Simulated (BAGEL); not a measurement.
# C2H4BClN− (SMILES C[BH-](Cl)C#N) at HF/def2-SVP (density fitting with qzvpp-jkfit)

Aim: the energy change on altering one bond length of C2H4BClN− at HF/def2-SVP (density fitting with qzvpp-jkfit), from 2 runs. 

Program for the calculation: BAGEL 1.2.2.

11 further runs of the same task are left out: 11 that didn't finish.

### Step 1. The molecule

The species is C2H4BClN− (9 atoms), meant as a singlet with charge -1. SMILES: `C[BH-](Cl)C#N`. Geometry: relaxed at GFN2-xTB.

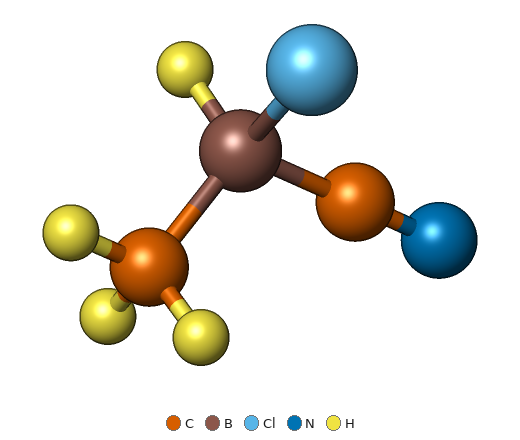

The structure, seen from a chosen angle (carbon orange, boron brown, chlorine blue, nitrogen blue, hydrogen yellow).

### Step 2. A single-point energy at HF/def2-SVP (density fitting with qzvpp-jkfit)

input.json reads:

```json
{ "bagel" : [

{
  "title" : "molecule",
  "basis" : "svp",
  "df_basis" : "qzvpp-jkfit",
  "angstrom" : "true",
  "geometry" : [
    { "atom" : "C", "xyz" : [   -0.577300,   -0.927020,   -0.158590 ] },
    { "atom" : "B", "xyz" : [    0.300490,    0.290580,    0.485280 ] },
    { "atom" : "Cl", "xyz" : [    2.128480,   -0.273480,    0.606480 ] },
    { "atom" : "C", "xyz" : [    0.300000,    1.529340,   -0.451270 ] },
    { "atom" : "N", "xyz" : [    0.279660,    2.454560,   -1.139930 ] },
    { "atom" : "H", "xyz" : [   -1.626030,   -0.636260,   -0.256750 ] },
    { "atom" : "H", "xyz" : [   -0.223790,   -1.209760,   -1.151100 ] },
    { "atom" : "H", "xyz" : [   -0.543190,   -1.821150,    0.465590 ] },
    { "atom" : "H", "xyz" : [   -0.038320,    0.593190,    1.600290 ] }
  ]
},
{
  "title" : "hf",
  "charge" : -1
},
{
  "title" : "print",
  "file" : "orbitals.molden",
  "orbitals" : "true"
}

]}
```

Started as:

```
BAGEL_NUM_THREADS=1 BAGEL input.json > input.out
```

The program printed:

```text
* using 1 threads per process

  ===============================================================
  ===============================================================

  *** Geometry ***

  { "atom" : "C", "xyz" : [     -1.090939,     -1.751814,     -0.299692 ] },
  { "atom" : "B", "xyz" : [      0.567844,      0.549117,      0.917046 ] },
  { "atom" : "Cl", "xyz" : [      4.022244,     -0.516802,      1.146081 ] },
  { "atom" : "C", "xyz" : [      0.566918,      2.890034,     -0.852777 ] },
  { "atom" : "N", "xyz" : [      0.528481,      4.638446,     -2.154156 ] },
  { "atom" : "H", "xyz" : [     -3.072751,     -1.202357,     -0.485187 ] },
  { "atom" : "H", "xyz" : [     -0.422902,     -2.286115,     -2.175264 ] },
  { "atom" : "H", "xyz" : [     -1.026480,     -3.441475,      0.879838 ] },
  { "atom" : "H", "xyz" : [     -0.072414,      1.120967,      3.024110 ] },

  Number of auxiliary basis functions:      502

  Since a DF basis is specified, we compute 2- and 3-index integrals:
    o Being stored without compression. Storage requirement is 0.035 GB

  Number of basis functions:       94
  Number of electrons      :       45

    * METHOD: MOLECULE                             0.23

  *** RHF ***

  === Nuclear Repulsion ===
   175.2087396221

      * DIIS with orbital gradients will be used.

  === RHF iteration (svp) ===
      0       -616.35790325          0.01475213           0.09
      1       -616.50038331          0.00764673           0.08
      2       -616.53125952          0.00206812           0.08
      3       -616.53379699          0.00102064           0.08
      4       -616.53440625          0.00009620           0.08
      5       -616.53441550          0.00003375           0.08
      6       -616.53441683          0.00001086           0.08
      7       -616.53441699          0.00000214           0.09
      8       -616.53441699          0.00000102           0.08
      9       -616.53441699          0.00000068           0.08
     10       -616.53441700          0.00000037           0.08
     11       -616.53441700          0.00000015           0.08
     12       -616.53441700          0.00000004           0.08
     13       -616.53441700          0.00000002           0.08
     14       -616.53441700          0.00000001           0.08
    * SCF iteration converged.

    * Permanent dipole moment:
           (    0.095458,     0.954122,    -0.217899) a.u.

    * METHOD: HF                                   1.45

    * METHOD: PRINT                                0.01

  ===============================================================
```

Run time: 1.9 s. Hardware: 1 thread of Arm Neoverse V2, shared host; peak memory 0.14 GiB.

### Step 3. The distorted shape, same level

job.json reads:

```json
{ "bagel": [

{
  "title": "molecule",
  "basis": "svp",
  "df_basis": "qzvpp-jkfit",
  "angstrom": "true",
  "geometry": [
    { "atom": "C", "xyz": [   -2.770869,   -0.250154,   -0.304029 ] },
    { "atom": "B", "xyz": [   -1.893079,    0.967446,    0.339841 ] },
    { "atom": "Cl", "xyz": [    2.128480,   -0.273480,    0.606480 ] },
    { "atom": "C", "xyz": [   -1.893569,    2.206206,   -0.596709 ] },
    { "atom": "N", "xyz": [   -1.913909,    3.131426,   -1.285369 ] },
    { "atom": "H", "xyz": [   -3.819599,    0.040606,   -0.402189 ] },
    { "atom": "H", "xyz": [   -2.417359,   -0.532894,   -1.296539 ] },
    { "atom": "H", "xyz": [   -2.736759,   -1.144284,    0.320151 ] },
    { "atom": "H", "xyz": [   -2.231889,    1.270056,    1.454851 ] }
  ]
},
{
  "title": "hf",
  "charge": -1
},
{
  "title": "print",
  "file": "orbitals.molden",
  "orbitals": "true"
}

]}
```

Started as:

```
BAGEL_NUM_THREADS=1 BAGEL job.json > job.out
```

The program printed:

```text
* using 1 threads per process

  ===============================================================
  ===============================================================

  *** Geometry ***

  { "atom" : "C", "xyz" : [     -5.236184,     -0.472723,     -0.574532 ] },
  { "atom" : "B", "xyz" : [     -3.577401,      1.828208,      0.642206 ] },
  { "atom" : "Cl", "xyz" : [      4.022244,     -0.516802,      1.146081 ] },
  { "atom" : "C", "xyz" : [     -3.578327,      4.169125,     -1.127617 ] },
  { "atom" : "N", "xyz" : [     -3.616764,      5.917538,     -2.428995 ] },
  { "atom" : "H", "xyz" : [     -7.217996,      0.076734,     -0.760027 ] },
  { "atom" : "H", "xyz" : [     -4.568146,     -1.007024,     -2.450104 ] },
  { "atom" : "H", "xyz" : [     -5.171725,     -2.162383,      0.604998 ] },
  { "atom" : "H", "xyz" : [     -4.217659,      2.400058,      2.749270 ] },

  Number of auxiliary basis functions:      502

  Since a DF basis is specified, we compute 2- and 3-index integrals:
    o Being stored without compression. Storage requirement is 0.035 GB

  Number of basis functions:       94
  Number of electrons      :       45

    * METHOD: MOLECULE                             0.23

  *** RHF ***

  === Nuclear Repulsion ===
   135.8521835084

      * DIIS with orbital gradients will be used.

  === RHF iteration (svp) ===
      0       -616.24823320          0.01430111           0.09
      1       -616.39444935          0.00878173           0.08
      2       -616.43494894          0.00246238           0.08
      3       -616.43887810          0.00089625           0.08
      4       -616.43947318          0.00013520           0.08
      5       -616.43949889          0.00005549           0.09
      6       -616.43950522          0.00002704           0.09
      7       -616.43950701          0.00001185           0.09
      8       -616.43950742          0.00000497           0.09
      9       -616.43950748          0.00000246           0.09
     10       -616.43950749          0.00000125           0.09
     11       -616.43950749          0.00000049           0.09
     12       -616.43950749          0.00000013           0.09
     13       -616.43950749          0.00000005           0.09
     14       -616.43950749          0.00000003           0.09
     15       -616.43950749          0.00000001           0.09
     16       -616.43950749          0.00000001           0.09
    * SCF iteration converged.

    * Permanent dipole moment:
           (    4.238241,    -0.418140,     0.404803) a.u.

    * METHOD: HF                                   1.65

    * METHOD: PRINT                                0.01

  ===============================================================
```

Wall time 2.1 s (1 thread of Arm Neoverse V2, shared host); peak memory 0.14 GiB.

### Step 4. Outcome

Level: HF/def2-SVP (density fitting with qzvpp-jkfit).

```
                                                              quantity          value
                                             first shape: total energy  -616.53442 Eh
                                              first shape: HOMO energy       -5.78 eV
                                              first shape: LUMO energy        9.18 eV
    first shape: HOMO–LUMO gap (to an unbound level, set by the basis)       14.96 eV
                                         distorted shape: total energy  -616.43951 Eh
                                          distorted shape: HOMO energy       -3.25 eV
                                          distorted shape: LUMO energy        4.05 eV
distorted shape: HOMO–LUMO gap (to an unbound level, set by the basis)        7.31 eV
    energy change with the B2–Cl3 bond stretched from 1.917 to 4.217 Å       2.583 eV
```

**Reading.** With the B2–Cl3 bond stretched from 1.917 to 4.217 Å the energy rises by 2.58 eV (249 kJ/mol). The first shape isn't relaxed at this level, so the change isn't measured from a minimum.
